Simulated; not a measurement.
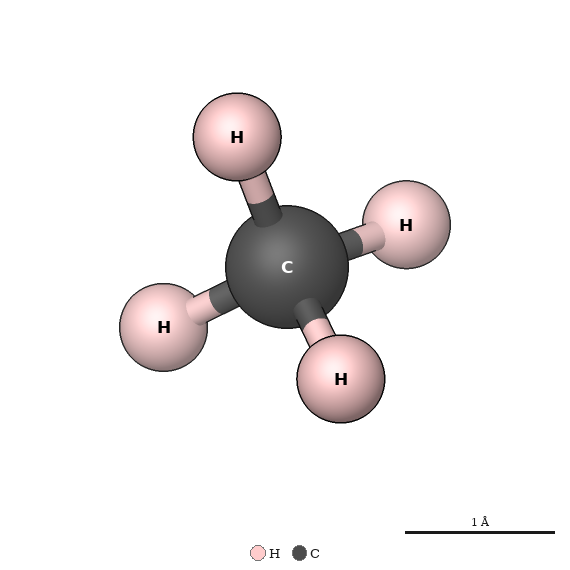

A ball-and-stick model of a molecule. Every bond is drawn as one stick, whatever its order.

The geometry was computed by an optimisation with PBE0-D4/def2-TZVP.

Question: Which formula does it have?

Answer: CH4, 5 atoms: 1 carbon and 4 hydrogen.

Question: How many atoms are distinct by symmetry?

Answer: 2: 4 H, 1 C.

The PBE0-D4/def2-TZVP relaxation behind this (5 atoms in its input) took 0.75 s on 4 threads of Arm Neoverse V1. The host was shared, so the time is rough. The program was a development build.
